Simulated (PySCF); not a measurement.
# C$_{4}$H$_{9}$N: NMR shielding calculation

- system: C$_{4}$H$_{9}$N
- method: GIAO PBE0/pcSseg-1 NMR shielding, non-relativistic, IEF-PCM dimethylsulfoxide (PySCF 2.14.0)

The geometry comes from this level: GFN2-xTB. It belongs to a series of runs on one base structure; here: solvent dimethylsulfoxide; PBE0/pcSseg-1; guess huckel; level_shift 0.3. Figures and captions count atoms from 1; the log counts them from 0 in places.

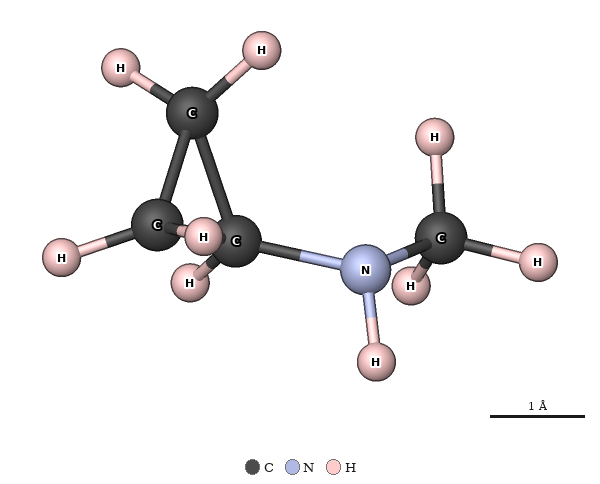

*The structure (ball-and-stick view, seen at a tilt).*

Bond lengths as drawn: C–C 1.50 Å, C–H 1.08 to 1.10 Å, C–N 1.43 to 1.45 Å and H–N 1.02 Å.

Summary:

```tsv
quantity	value
outcome	converged
total energy	−212.273034 hartree
HOMO	−6.49 eV
LUMO	1.84 eV
dipole moment	1.38 D
isotropic shielding, C	148.7 to 179.3 ppm
isotropic shielding, N	215.9 ppm
isotropic shielding, H	29.0 to 31.5 ppm
hardware	1 CPU thread, shared host
wall time	41 s
peak memory	0.81 GiB
```

Settings chosen away from the usual ones: solvent dimethylsulfoxide; PBE0/pcSseg-1; guess huckel; level_shift 0.3.

Input file:
```
{"job": {"kind": "nmr", "xc": "PBE0", "basis": "pcSseg-1", "solvent": "dimethylsulfoxide", "pop": true, "scf": {"guess": "huckel", "level_shift": 0.3}}, "charge": 0, "multiplicity": 1}
C      1.875602     0.588448     0.040503
N      0.889994    -0.438852     0.312415
C     -0.324793    -0.257278    -0.425216
C     -1.398925     0.573993     0.210619
C     -1.562226    -0.911991     0.104413
H      1.463606     1.550704     0.344172
H      2.158572     0.654230    -1.021698
H      2.769931     0.388291     0.628079
H      1.282801    -1.356041     0.117735
H     -0.222900    -0.183107    -1.512433
H     -2.001428     1.210243    -0.419077
H     -1.192246     0.979547     1.187806
H     -1.461449    -1.488958     1.009785
H     -2.277218    -1.309703    -0.599269
```

The first line tells a small driver script what to run in PySCF; the rest is the geometry in Å.

Run as:
```bash
OMP_NUM_THREADS=1 python <driver script> task.json out
```

Output:
```
final grid: 104176 points
cycle   1  E = -211.7155418481  dE = -1.991e+00  |g| = 1.575e+00  |ddm| = 2.925e+00
cycle   2  E = -212.1030414455  dE = -3.875e-01  |g| = 8.421e-01  |ddm| = 1.551e+00
cycle   3  E = -212.2651273562  dE = -1.621e-01  |g| = 1.568e-01  |ddm| = 4.526e-01
cycle   4  E = -212.2723345459  dE = -7.207e-03  |g| = 4.713e-02  |ddm| = 1.616e-01
cycle   5  E = -212.2729840102  dE = -6.495e-04  |g| = 8.968e-03  |ddm| = 6.660e-02
cycle   6  E = -212.2730253032  dE = -4.129e-05  |g| = 3.876e-03  |ddm| = 2.780e-02
cycle   7  E = -212.2730326432  dE = -7.340e-06  |g| = 1.279e-03  |ddm| = 1.097e-02
cycle   8  E = -212.2730338838  dE = -1.241e-06  |g| = 5.311e-04  |ddm| = 4.916e-03
cycle   9  E = -212.2730341338  dE = -2.500e-07  |g| = 2.311e-04  |ddm| = 2.254e-03
cycle  10  E = -212.2730341865  dE = -5.267e-08  |g| = 1.088e-04  |ddm| = 1.057e-03
cycle  11  E = -212.2730341979  dE = -1.142e-08  |g| = 4.552e-05  |ddm| = 4.880e-04
cycle  12  E = -212.2730342003  dE = -2.438e-09  |g| = 2.143e-05  |ddm| = 2.321e-04
cycle  13  E = -212.2730342008  dE = -5.288e-10  |g| = 1.050e-05  |ddm| = 1.082e-04
level shift removed, Fock matrix diagonalised once more
converged SCF energy = -212.2730342008

GIAO shielding tensors (ppm)
atom      isotropic    diamagn.    paramagn.     s11        s22        s33       span
  0 C      148.743     245.121     -96.379    124.115    135.944    186.168     62.053
  1 N      215.902     319.554    -103.653    186.529    200.062    261.114     74.585
  2 C      152.335     247.355     -95.020    118.888    126.242    211.873     92.985
  3 C      178.958     251.335     -72.376    144.416    176.434    216.026     71.610
  4 C      179.336     253.443     -74.107    150.320    175.371    212.317     61.996
  5 H       29.218      30.079      -0.862     24.648     28.179     34.826     10.178
  6 H       29.045      29.094      -0.050     24.693     26.736     35.706     11.012
  7 H       28.966      28.432       0.534     24.470     26.316     36.111     11.641
  8 H       30.399      32.912      -2.512     20.556     30.001     40.641     20.085
  9 H       29.542      31.504      -1.962     23.116     27.907     37.602     14.486
 10 H       31.255      30.703       0.552     25.631     26.615     41.518     15.887
 11 H       31.516      31.284       0.232     26.642     28.150     39.758     13.116
 12 H       31.358      31.374      -0.016     25.689     28.581     39.803     14.114
 13 H       31.137      30.526       0.612     25.375     26.545     41.493     16.118
```

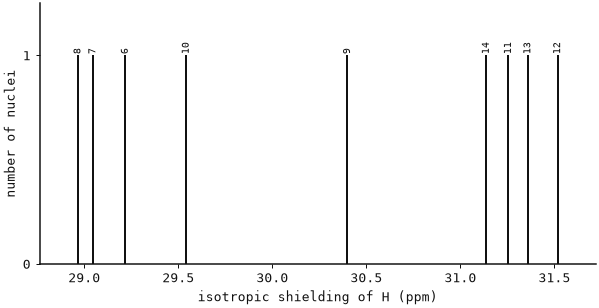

*Isotropic shieldings of the hydrogen nuclei in this fixed geometry, labelled by atom number; shielding grows to the right, so chemical shift grows to the left.*

The least shielded is H8 (29.0 ppm), the most shielded H12 (31.5 ppm).

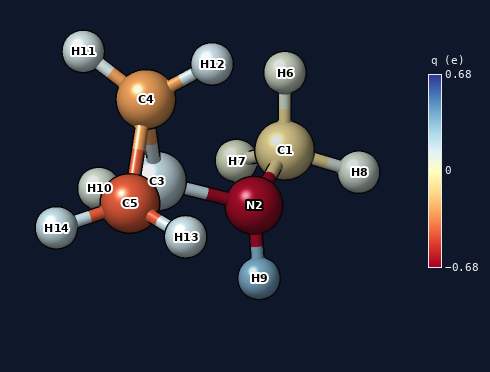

*ESP-fitted charges, as the colour of each atom (ball-and-stick view, seen at a tilt; atoms are numbered from 1 in the order of the input).*

By element: C −0.44 to +0.16, N −0.65 and H +0.06 to +0.36 e.

Hardware: one thread of Intel Xeon at 2.5 GHz. The machine was shared with other jobs.
